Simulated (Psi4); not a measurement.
# MgH2O2 (Mg(OH)2) at SVWN5/def2-TZVP

Aim: the vertical ionisation energy of MgH2O2 (Mg(OH)2) at SVWN5/def2-TZVP, from 2 runs. 

The results are computed with Psi4 1.11.

1 further run of the same task is left out (set aside as unsound or not needed).

## 1. Starting point

MgH2O2 has 5 atoms, charge 0, and is taken as a singlet. As SMILES, `[OH][Mg][OH]`. Geometry: a GFN1-xTB relaxation, a rough one for these elements and not checked as a minimum.

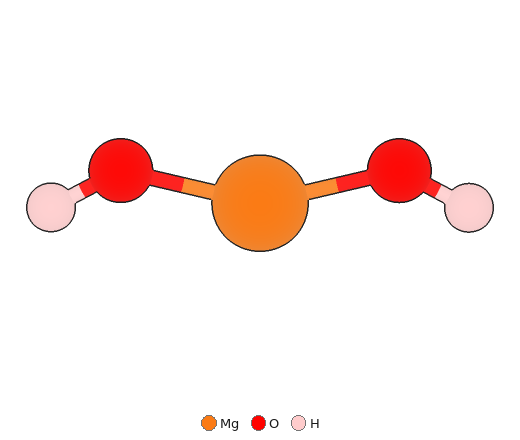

Viewed from a chosen angle; magnesium orange, oxygen red, hydrogen pink.

## 2. Energy and forces at SVWN5/def2-TZVP

File calc.py:

```python
import psi4

psi4.set_memory('1600 MB')
psi4.set_num_threads(1)
psi4.core.set_output_file('run.log', False)

molecule = psi4.geometry("""
Mg    -0.126980    -0.061620     0.000990
O      0.054010     0.529590     1.606500
H     -0.444210     0.525320     2.420220
O      0.417910    -0.288620    -1.615100
H      0.099270    -0.704670    -2.412610
symmetry c1
""")

psi4.set_options({
    'basis': 'def2-TZVP',
    'reference': 'rks',
    'puream': True,
    'e_convergence': 1e-09,
    'd_convergence': 1e-08,
    'scf_type': 'pk',
    'dft_radial_points': 99,
    'dft_spherical_points': 590,
})

energy_value = psi4.gradient('scf', dft_functional={"name": "SVWN5", "x_functionals": {"LDA_X": {}}, "c_functionals": {"LDA_C_VWN": {}}}, molecule=molecule)
print('gradient / Eh bohr^-1')
print(energy_value.np.round(6))
```

On the command line:

```
python calc.py
```

run.log:

```text
[...]
  Running in c1 symmetry.
[...]
  Nuclear repulsion =   85.237252049415176
[...]
  Multiplicity = 1
[...]
  Nalpha       = 15
  Nbeta        = 15
[...]
    Number of basis functions: 106
[...]
   @RKS iter   1:  -349.13649365550333   -3.64959e-02   1.33610e-02 DIIS/ADIIS
[...]
   @RKS iter  12:  -349.85050832814852   -2.16005e-12   5.64689e-09 DIIS
[...]
    Orbital Energies [Eh]
    ---------------------
    Doubly Occupied:
       1A    -45.957143     2A    -18.554784     3A    -18.554737
       4A     -2.886500     5A     -1.705305     6A     -1.704059
       7A     -1.699087     8A     -0.838083     9A     -0.832925
      10A     -0.410194    11A     -0.391817    12A     -0.258657
      13A     -0.246462    14A     -0.246276    15A     -0.240201
[...]
  @RKS Final Energy:  -349.85050832814852
   => Energetics <=
    Nuclear Repulsion Energy =             85.2372520494151757
    One-Electron Energy =                -659.0094241240255997
    Two-Electron Energy =                 256.3886669177020963
    DFT Exchange-Correlation Energy =     -32.4670031712401368
    Empirical Dispersion Energy =           0.0000000000000000
    VV10 Nonlocal Energy =                  0.0000000000000000
    Total Energy =                       -349.8505083281485213
[...]
 Multipole Moments:
 ------------------------------------------------------------------------------------
     Multipole            Electronic (a.u.)      Nuclear  (a.u.)        Total (a.u.)
 ------------------------------------------------------------------------------------
 L = 1.  Multiply by 2.5417464519 to convert [e a0] to [Debye]
 Dipole X            :         -0.7514851           -0.4589397           -1.2104249
 Dipole Y            :         -0.3732120           -0.2397343           -0.6129464
 Dipole Z            :          0.0096210            0.0105820            0.0202031
 Magnitude           :                                                    1.3569229
[...]
  -Total Gradient:
     Atom            X                  Y                   Z
    ------   -----------------  -----------------  -----------------
       1        0.001258808704     0.000589527283    -0.000107216862
       2        0.000386938563    -0.005991615299    -0.019834727195
       3        0.002317852512    -0.001786414631    -0.009579275641
       4       -0.004073309355     0.004160551190     0.020054087469
       5        0.000121473547     0.003034316830     0.009466953114
[...]
```

The script printed:

```text
gradient / Eh bohr^-1
[[ 0.001259  0.00059  -0.000107]
 [ 0.000387 -0.005992 -0.019835]
 [ 0.002318 -0.001786 -0.009579]
 [-0.004073  0.004161  0.020054]
 [ 0.000121  0.003034  0.009467]]
```

Run time: 9.3 s. Hardware: 1 thread of Intel Xeon 6975P-C (Granite Rapids), shared host; peak memory 0.61 GiB.

## 3. The doublet cation at the same level

File job.dat:

```
memory 1600 MB

molecule system {
  1 2
  Mg    -0.23995742    -0.11644492     0.00187083
  O      0.10206411     1.00078006     3.03584502
  H     -0.83943524     0.99271093     4.57355296
  O      0.78973544    -0.54541275    -3.05209666
  H      0.18759311    -1.33163331    -4.55917215
  units au
  symmetry c1
}

set {
  basis                def2-TZVP
  reference            uks
  puream               true
  e_convergence        1e-09
  d_convergence        1e-08
  scf_type             pk
  dft_radial_points    99
  dft_spherical_points 590
  maxiter              200
}

result, w = gradient('scf', dft_functional={"name": "SVWN5", "x_functionals": {"LDA_X": {}}, "c_functionals": {"LDA_C_VWN": {}}}, return_wfn=True)
oeprop(w, 'WIBERG_LOWDIN_INDICES', 'MAYER_INDICES', 'LOWDIN_CHARGES')
print_variables()
```

On the command line:

```
psi4 -i job.dat -o job.out -n 1
```

job.out:

```text
[...]
  Running in c1 symmetry.
[...]
  Nuclear repulsion =   85.237252132426789
[...]
  Multiplicity = 2
[...]
  Nalpha       = 15
  Nbeta        = 14
[...]
    Number of basis functions: 106
[...]
   @UKS iter   1:  -349.14312573119980   -4.31279e-02   9.38294e-03 DIIS/ADIIS
[...]
   @UKS iter  46:  -349.47814560609453   -1.10845e-11   1.09886e-09 DIIS
[...]
   @S^2 Observed:                7.529560379E-01
[...]
    Orbital Energies [Eh]
    ---------------------
    Alpha Occupied:
       1A    -46.231516     2A    -18.864009     3A    -18.863975
       4A     -3.159261     5A     -1.976600     6A     -1.976405
       7A     -1.973405     8A     -1.135541     9A     -1.130339
      10A     -0.691683    11A     -0.675383    12A     -0.554973
      13A     -0.552126    14A     -0.536368    15A     -0.527018
    Alpha Virtual:
      16A     -0.286672    17A     -0.190521    18A     -0.182097
      19A     -0.166357    20A     -0.123901    21A     -0.064070
      22A     -0.063753    23A     -0.060634    24A     -0.054054
      25A     -0.034040    26A     -0.016080    27A      0.028960
[...]
  @UKS Final Energy:  -349.47814560609453
   => Energetics <=
    Nuclear Repulsion Energy =             85.2372521324267893
    One-Electron Energy =                -650.5592754330045864
    Two-Electron Energy =                 247.9984354464675675
    DFT Exchange-Correlation Energy =     -32.1545577519842851
    Empirical Dispersion Energy =           0.0000000000000000
    VV10 Nonlocal Energy =                  0.0000000000000000
    Total Energy =                       -349.4781456060945288
[...]
 Multipole Moments:
 ------------------------------------------------------------------------------------
     Multipole            Electronic (a.u.)      Nuclear  (a.u.)        Total (a.u.)
 ------------------------------------------------------------------------------------
 L = 1.  Multiply by 2.5417464519 to convert [e a0] to [Debye]
 Dipole X            :         -0.7782768           -0.4589397           -1.2372166
 Dipole Y            :         -0.3877821           -0.2397343           -0.6275165
 Dipole Z            :          0.0105618            0.0105820            0.0211438
 Magnitude           :                                                    1.3874180
[...]
  -Total Gradient:
     Atom            X                  Y                   Z
    ------   -----------------  -----------------  -----------------
       1        0.013171682260     0.006513518256    -0.000259950360
       2       -0.009091342784    -0.012642571825    -0.025610790933
       3        0.008104119207    -0.003196143349    -0.023787187985
       4       -0.014917575374     0.000513396156     0.026169987394
       5        0.002748126698     0.008819822159     0.023487721723
[...]
```

Run time: 28 s. Hardware: 1 thread of Intel Xeon 6975P-C (Granite Rapids), shared host; peak memory 0.62 GiB.

## 4. Results

Level: SVWN5/def2-TZVP.

| quantity | value |
| --- | --- |
| singlet MgH2O2: total energy | -349.85051 Eh |
| singlet MgH2O2: dipole moment | 3.45 D |
| singlet MgH2O2: HOMO energy | -6.54 eV |
| singlet MgH2O2: LUMO energy | -2.16 eV |
| singlet MgH2O2: HOMO–LUMO gap | 4.37 eV |
| singlet MgH2O2: largest force on an atom | 1.074 eV/Å |
| doublet cation: total energy | -349.47815 Eh |
| doublet cation: HOMO energy (highest over α and β) | -13.94 eV |
| doublet cation: LUMO energy (lowest over α and β) | -13.82 eV |
| doublet cation: ⟨S²⟩ | 0.753 |
| doublet cation: largest force on an atom | 1.549 eV/Å |
| vertical ionisation energy (to the doublet cation) | 10.133 eV |

In words: The vertical ionisation energy comes to 10.13 eV (234 kcal/mol). The largest force (singlet MgH2O2) is 1.07 eV/Å: the shape isn't a stationary point for this species at this level. The negative HOMO energy of the first species, 6.54 eV, lies 3.60 eV below that difference.
